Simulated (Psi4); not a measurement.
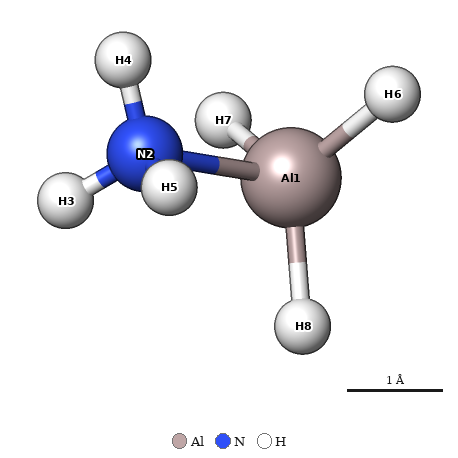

**Figure 1.** The structure (ball-and-stick view, seen at a tilt; atoms are numbered from 1 in the order of the input). Sticks mark near contacts.

Excited-state calculation of AlNH6

The run: excited-state calculation of AlNH6 (Al(NH3)H3). Method and program: TDHF/heavy-aug-cc-pVTZ, RHF (Psi4 1.11).

The geometry comes from this level: GFN2-xTB.

## The input (run.py)
```python
import psi4

psi4.set_memory('1600 MB')
psi4.set_num_threads(1)
psi4.set_output_file('psi4.out', False)

mol = psi4.geometry("""
Al    -0.003210     0.003300    -1.081610
N      0.001320    -0.005080     0.971240
H     -0.947740     0.031660     1.336200
H      0.509990     0.801710     1.326690
H      0.448970    -0.846490     1.328250
H      1.552450    -0.025230    -1.294610
H     -0.753790     1.367490    -1.284780
H     -0.807980    -1.327350    -1.301380
""")

options = {'basis': 'heavy-aug-cc-pVTZ', 'reference': 'rhf', 'save_jk': True}
psi4.set_options(options)

from psi4.driver.procrouting.response.scf_response import tdscf_excitations
e_tot, wfn = psi4.energy("scf", molecule=mol, return_wfn=True)
states = tdscf_excitations(wfn, states=4, tda=False)
for k, s in enumerate(states, 1):
    print(f"root {k}: {s['EXCITATION ENERGY'] * 27.211386:.4f} eV  f = {s['OSCILLATOR STRENGTH (LEN)']:.4f}  {s['SYMMETRY']}")
print(f'total energy {e_tot:.8f} hartree = {e_tot * 27.211386:.5f} eV')
```

Machine: 1 thread of Intel Xeon (Sapphire Rapids), 64 GiB of memory available, shared host.

Command:
```bash
python run.py
```

## Output
```
Psi4 1.11 release

   => Loading Basis Set <=

    Name: HEAVY-AUG-CC-PVTZ
    Role: ORBITAL
    Keyword: BASIS

         ---------------------------------------------------------
                                   SCF
                              RHF Reference
                        1 Threads,   1525 MiB Core
         ---------------------------------------------------------

  ==> Geometry <==

    Molecular point group: c1
    Full point group: C1

    Geometry (in Angstrom), charge = 0, multiplicity = 1:

       Center              X                  Y                   Z               Mass
    ------------   -----------------  -----------------  -----------------  -----------------
         AL          -0.001802183428     0.002880973566    -0.752641074725    26.981538530000
         N            0.002727816572    -0.005499026434     1.300208925275    14.003074004430
         H           -0.946332183428     0.031240973566     1.665168925275     1.007825032230
         H            0.511397816572     0.801290973566     1.655658925275     1.007825032230
         H            0.450377816572    -0.846909026434     1.657218925275     1.007825032230
         H            1.553857816572    -0.025649026434    -0.965641074725     1.007825032230
         H           -0.752382183428     1.367070973566    -0.955811074725     1.007825032230
         H           -0.806572183428    -1.327769026434    -0.972411074725     1.007825032230

  Running in c1 symmetry.

  Rotational constants: A =      1.67540  B =      0.30580  C =      0.30579 [cm^-1]
  Rotational constants: A =  50227.14550  B =   9167.76188  C =   9167.20961 [MHz]
  Nuclear repulsion =   62.584948828071589

  Charge       = 0
  Multiplicity = 1
  Electrons    = 26
  Nalpha       = 13
  Nbeta        = 13

  ==> Algorithm <==

  SCF Algorithm Type is DF.
  DIIS enabled.
  MOM disabled.
  Fractional occupation disabled.
  Guess Type is SAD.
  Energy threshold   = 1.00e-06
  Density threshold  = 1.00e-06
  Integral threshold = 1.00e-12

  ==> Primary Basis <==

  Basis Set: HEAVY-AUG-CC-PVTZ
    Blend: HEAVY-AUG-CC-PVTZ
    Number of shells: 66
    Number of basis functions: 180
    Number of Cartesian functions: 204
    Spherical Harmonics?: true
    Max angular momentum: 3

   => Loading Basis Set <=

    Name: (HEAVY-AUG-CC-PVTZ AUX)
    Role: JKFIT
    Keyword: DF_BASIS_SCF

  ==> Integral Setup <==

  DFHelper Memory: AOs need 0.112 GiB; user supplied 1.118 GiB.
  SCF_SUBTYPE=INCORE selected. In-core MEM_DF algorithm will be used.
  Using in-core AOs.

  ==> MemDFJK: Density-Fitted J/K Matrices <==

    J tasked:                   Yes
    K tasked:                   Yes
    wK tasked:                   No
    Memory [MiB]:              1144
    Algorithm:                 Core
    Schwarz Cutoff:           1E-12
    Mask sparsity (%):       0.2037
    Fitting Condition:        1E-10

   => Auxiliary Basis Set <=

  Basis Set: (HEAVY-AUG-CC-PVTZ AUX)
    Blend: HEAVY-AUG-CC-PVTZ-JKFIT
    Number of shells: 132
    Number of basis functions: 430
    Number of Cartesian functions: 521
    Spherical Harmonics?: true
    Max angular momentum: 4

  Minimum eigenvalue in the overlap matrix is 1.2346297174E-04.
  Reciprocal condition number of the overlap matrix is 1.4698135622E-05.
    Using symmetric orthogonalization.

  ==> Pre-Iterations <==

  SCF Guess: Superposition of Atomic Densities via on-the-fly atomic UHF (no occupation information).

   -------------------------
    Irrep   Nso     Nmo
   -------------------------
     A        180     180
   -------------------------
    Total     180     180
   -------------------------

  ==> Iterations <==

                           Total Energy        Delta E     RMS |[F,P]|

   @DF-RHF iter SAD:  -299.12960772228234   -2.99130e+02   0.00000e+00
   @DF-RHF iter   1:  -299.81867878079942   -6.89071e-01   2.25488e-03 ADIIS/DIIS
   @DF-RHF iter   2:  -299.88858431253726   -6.99055e-02   1.07375e-03 ADIIS/DIIS
   @DF-RHF iter   3:  -299.90348093963144   -1.48966e-02   1.88745e-04 ADIIS/DIIS
   @DF-RHF iter   4:  -299.90454980117931   -1.06886e-03   4.51591e-05 DIIS
   @DF-RHF iter   5:  -299.90460089413648   -5.10930e-05   9.68313e-06 DIIS
   @DF-RHF iter   6:  -299.90460480887697   -3.91474e-06   1.46768e-06 DIIS
   @DF-RHF iter   7:  -299.90460490761808   -9.87411e-08   3.62383e-07 DIIS
  Energy and wave function converged.

  ==> Post-Iterations <==

    Orbital Energies [Eh]
    ---------------------

    Doubly Occupied:

       1A    -58.411659     2A    -15.632910     3A     -4.829030
       4A     -3.144106     5A     -3.142781     6A     -3.142776
       7A     -1.236472     8A     -0.720338     9A     -0.720021
      10A     -0.614043    11A     -0.477374    12A     -0.391983
      13A     -0.391971

    Virtual:

      14A      0.016066    15A      0.039395    16A      0.039401
      17A      0.054500    18A      0.092871    19A      0.109168
      20A      0.109217    21A      0.109955    22A      0.110843
      23A      0.110861    24A      0.144887    25A      0.144979
      26A      0.154820    27A      0.196001    28A      0.202182
      29A      0.202257    30A      0.238999    31A      0.239377
      32A      0.289298    33A      0.341345    34A      0.341445
      35A      0.343832    36A      0.348344    37A      0.348426
      38A      0.357186    39A      0.359297    40A      0.380112
      41A      0.387803    42A      0.388383    43A      0.396783
      44A      0.421925    45A      0.421948    46A      0.466964
      47A      0.472481    48A      0.472972    49A      0.518947
      50A      0.519047    51A      0.573229    52A      0.573271
      53A      0.574013    54A      0.663227    55A      0.752821
      56A      0.781551    57A      0.781780    58A      0.788158
      59A      0.831522    60A      0.832833    61A      0.879699
      62A      0.879975    63A      0.883227    64A      0.953111
      65A      0.954085    66A      0.988230    67A      1.030410
      68A      1.047424    69A      1.061825    70A      1.062088
      71A      1.095963    72A      1.129909    73A      1.130138
      74A      1.153306    75A      1.191133    76A      1.191297
      77A      1.241982    78A      1.242113    79A      1.302617
      80A      1.332406    81A      1.334230    82A      1.378978
      83A      1.380481    84A      1.464680    85A      1.475944
      86A      1.476805    87A      1.546082    88A      1.554806
      89A      1.554939    90A      1.576781    91A      1.585974
      92A      1.693373    93A      1.839964    94A      1.840630
      95A      1.849348    96A      1.877387    97A      1.878678
      98A      1.910157    99A      1.911850   100A      1.943207
     101A      1.971940   102A      2.055407   103A      2.057291
     104A      2.098790   105A      2.099281   106A      2.380161
     107A      2.584543   108A      2.585728   109A      2.850497
     110A      3.086983   111A      3.263469   112A      3.263811
     113A      3.316926   114A      3.482109   115A      3.486050
     116A      3.527387   117A      3.610859   118A      3.611657
     119A      3.625566   120A      3.643039   121A      3.644303
     122A      3.700203   123A      3.705207   124A      3.705388
     125A      3.779293   126A      3.808514   127A      3.808987
     128A      3.856299   129A      3.856671   130A      3.894775
     131A      3.895574   132A      3.982848   133A      4.004673
     134A      4.050578   135A      4.110595   136A      4.112268
     137A      4.163388   138A      4.194335   139A      4.194498
     140A      4.204048   141A      4.265032   142A      4.266118
     143A      4.357827   144A      4.376053   145A      4.377248
     146A      4.436054   147A      4.436553   148A      4.461813
     149A      4.497303   150A      4.498293   151A      4.533643
     152A      4.544502   153A      4.544920   154A      4.556401
     155A      4.717126   156A      4.718487   157A      4.731319
     158A      4.759836   159A      4.855015   160A      4.856596
     161A      4.856805   162A      4.974105   163A      4.974522
     164A      5.031982   165A      5.279203   166A      5.279529
     167A      5.618860   168A      5.715632   169A      5.742377
     170A      5.743318   171A      6.151040   172A      6.152552
     173A      6.307637   174A      6.379936   175A      6.487911
     176A      6.669196   177A      6.669314   178A      7.499002
     179A      7.501305   180A     15.085347

    Final Occupation by Irrep:
              A
    DOCC [    13 ]
    NA   [    13 ]
    NB   [    13 ]

  @DF-RHF Final Energy:  -299.90460490761808

   => Energetics <=

    Nuclear Repulsion Energy =             62.5849488280715889
    One-Electron Energy =                -539.2683331892033038
    Two-Electron Energy =                 176.7787794535136641
    Total Energy =                       -299.9046049076180793

Computation Completed

Properties will be evaluated at   0.000000,   0.000000,   0.000000 [a0]

Properties computed using the SCF density matrix

 Multipole Moments:

 ------------------------------------------------------------------------------------
     Multipole            Electronic (a.u.)      Nuclear  (a.u.)        Total (a.u.)
 ------------------------------------------------------------------------------------

 L = 1.  Multiply by 2.5417464519 to convert [e a0] to [Debye]
 Dipole X            :         -0.0063801            0.0113634            0.0049832
 Dipole Y            :         -0.0044059           -0.0033348           -0.0077407
 Dipole Z            :         -0.6045886            2.6480960            2.0435074
 Magnitude           :                                                    2.0435281

 ------------------------------------------------------------------------------------

	total time  =          2 seconds =       0.03 minutes

******************************************************************************************
**********                               WARNING                                **********
**********       The names of excited state variables changed between 1.5       **********
**********     and 1.6. For a quick solution, remove the symmetry specifier     **********
**********   from the variable name. For full details, see 'Notes on Psivars'   **********
**********                        in the documentation.                         **********
******************************************************************************************

         ---------------------------------------------------------
                         TDSCF excitation energies
         ---------------------------------------------------------

  ==> Options <==

     Residual threshold  : 1.0000e-04
     Initial guess       : denominators
     Reference           : RHF
     Solver type         : RPA (Hamiltonian)

  ==> Requested Excitations <==

      4 singlet states with A symmetry

  ==> Seeking the lowest 4 singlet states with A symmetry

                        Generalized Hamiltonian Solver

  ==> Options <==

    Max number of iterations        = 60
    Eigenvector tolerance           = 1.0000e-04
    Max number of expansion vectors = 800

  => Iterations <=
                              Max[D[value]]     Max[|R|]   # vectors
  HamiltonianSolver iter   1:   3.18516e-01  9.03970e-02     16
  HamiltonianSolver iter   2:   1.93280e-02  5.89315e-02     24
  HamiltonianSolver iter   3:   3.49149e-03  2.57232e-02     32
  HamiltonianSolver iter   4:   4.17284e-04  1.45088e-02     40
  HamiltonianSolver iter   5:   8.00882e-05  6.38388e-03     48
  HamiltonianSolver iter   6:   1.05622e-05  1.97839e-03     56
  HamiltonianSolver iter   7:   1.37405e-06  2.38309e-03     64
  HamiltonianSolver iter   8:   2.28224e-03  6.39978e-02     72
  HamiltonianSolver iter   9:   6.88336e-04  1.88316e-02     76
  HamiltonianSolver iter  10:   5.56862e-05  5.68406e-03     80
  HamiltonianSolver iter  11:   4.05872e-06  1.44936e-03     84
  HamiltonianSolver iter  12:   4.19777e-07  7.53760e-04     86
  HamiltonianSolver iter  13:   8.94981e-08  2.84328e-04     88
  HamiltonianSolver iter  14:   1.16707e-08  8.82244e-05     90      Converged

******************************************************************************************
**********                               WARNING                                **********
**********  Length-gauge rotatory strengths are **NOT** gauge-origin invariant  **********
******************************************************************************************

                                    Excitation Energy         Total Energy        Oscillator Strength             Rotatory Strength
     #   Sym: GS->ES (Trans)        au              eV              au          au (length)    au (velocity)    au (length)    au (velocity)
    ---- -------------------- --------------- --------------- --------------- --------------- --------------- --------------- ---------------
     1        A->A (1 A)       0.26734         7.27480        -299.63726       0.0316          0.0319          0.0002          0.0002
     2        A->A (1 A)       0.26740         7.27631        -299.63721       0.0316          0.0319          0.0003          0.0003
     3        A->A (1 A)       0.29744         8.09387        -299.60716       0.0000          0.0000         -0.0013         -0.0014
     4        A->A (1 A)       0.30048         8.17643        -299.60413       0.0572          0.0575          0.0004          0.0004

Contributing excitations and de-excitations
Only contributions with abs(coeff) > 1.00e-01 will be printed:

Excited State    1 (1 A):   0.26734 au   170.43 nm f = 0.0316
  Sums of squares: Xssq =  1.000522e+00; Yssq =  5.218184e-04; Xssq - Yssq =  1.000000e+00
     12a  ->  14a    -0.112545 ( 1.267%)
     13a  ->  14a    -0.737042 (54.323%)
     13a  ->  18a     0.335703 (11.270%)
     13a  ->  19a     0.100498 ( 1.010%)
     13a  ->  21a     0.451195 (20.358%)
     13a  ->  27a    -0.167269 ( 2.798%)

Excited State    2 (1 A):   0.26740 au   170.39 nm f = 0.0316
  Sums of squares: Xssq =  1.000523e+00; Yssq =  5.229012e-04; Xssq - Yssq =  1.000000e+00
     12a  ->  14a    -0.736715 (54.275%)
     12a  ->  18a     0.335771 (11.274%)
     12a  ->  21a     0.456543 (20.843%)
     12a  ->  27a    -0.168677 ( 2.845%)
     13a  ->  14a     0.112442 ( 1.264%)

Excited State    3 (1 A):   0.29744 au   153.18 nm f = 0.0000
  Sums of squares: Xssq =  1.000127e+00; Yssq =  1.273414e-04; Xssq - Yssq =  1.000000e+00
     12a  ->  15a    -0.380746 (14.497%)
     12a  ->  16a     0.220729 ( 4.872%)
     12a  ->  20a    -0.233224 ( 5.439%)
     12a  ->  22a    -0.386295 (14.922%)
     12a  ->  28a     0.270856 ( 7.336%)
     13a  ->  15a    -0.225898 ( 5.103%)
     13a  ->  16a    -0.383770 (14.728%)
     13a  ->  19a     0.230792 ( 5.327%)
     13a  ->  23a     0.386071 (14.905%)
     13a  ->  29a    -0.271531 ( 7.373%)

Excited State    4 (1 A):   0.30048 au   151.64 nm f = 0.0572
  Sums of squares: Xssq =  1.000540e+00; Yssq =  5.403106e-04; Xssq - Yssq =  1.000000e+00
     12a  ->  15a     0.204467 ( 4.181%)
     12a  ->  16a    -0.237368 ( 5.634%)
     12a  ->  17a     0.132305 ( 1.750%)
     12a  ->  24a    -0.105559 ( 1.114%)
     13a  ->  15a    -0.233481 ( 5.451%)
     13a  ->  16a    -0.198662 ( 3.947%)
     13a  ->  17a     0.749829 (56.224%)
     13a  ->  18a     0.124182 ( 1.542%)
     13a  ->  21a    -0.284623 ( 8.101%)
     13a  ->  25a     0.104612 ( 1.094%)
     13a  ->  27a     0.213449 ( 4.556%)

******************************************************************************************
**********                               WARNING                                **********
**********       The names of excited state variables changed between 1.5       **********
**********     and 1.6. For a quick solution, remove the symmetry specifier     **********
**********   from the variable name. For full details, see 'Notes on Psivars'   **********
**********                        in the documentation.                         **********
******************************************************************************************
```

## Standard output
```
root 1: 7.2748 eV  f = 0.0316  A
root 2: 7.2763 eV  f = 0.0316  A
root 3: 8.0939 eV  f = 0.0000  A
root 4: 8.1764 eV  f = 0.0572  A
total energy -299.90460491 hartree = -8160.81997 eV
```

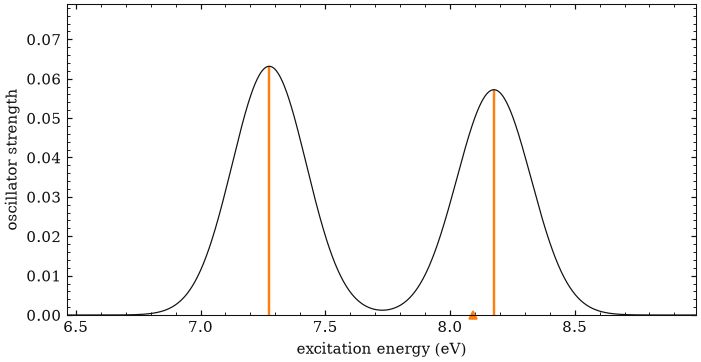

**Figure 2.** Computed excitations as sticks (degenerate states added up, dark ones marked on the axis), with a Gaussian envelope of 0.35 eV full width at half maximum, scaled to the tallest. Of the 4 states the lowest lies at 7.28 eV (f = 0.032); the strongest line is at 7.28 eV, or 170 nm (f = 0.063, summed over 2 states that lie within 0.004 eV).

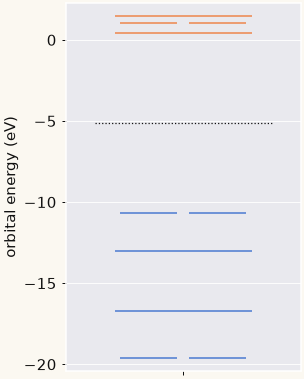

**Figure 3.** Orbital energies near the frontier; the dotted line parts filled from empty levels, and levels within 0.02 eV of each other stand side by side. Highest filled −10.67 eV, lowest empty 0.44 eV, 11.11 eV apart.

## Results in brief

```json
{"quantity": "outcome", "value": "converged"}
{"quantity": "total energy", "value": "−299.904605 hartree"}
{"quantity": "basis functions", "value": "180"}
{"quantity": "HOMO", "value": "−10.67 eV"}
{"quantity": "LUMO", "value": "0.44 eV"}
{"quantity": "dipole moment", "value": "5.19 D"}
{"quantity": "lowest excitation", "value": "7.27 eV"}
{"quantity": "wall time", "value": "9.3 s"}
{"quantity": "peak memory", "value": "0.38 GiB"}
```
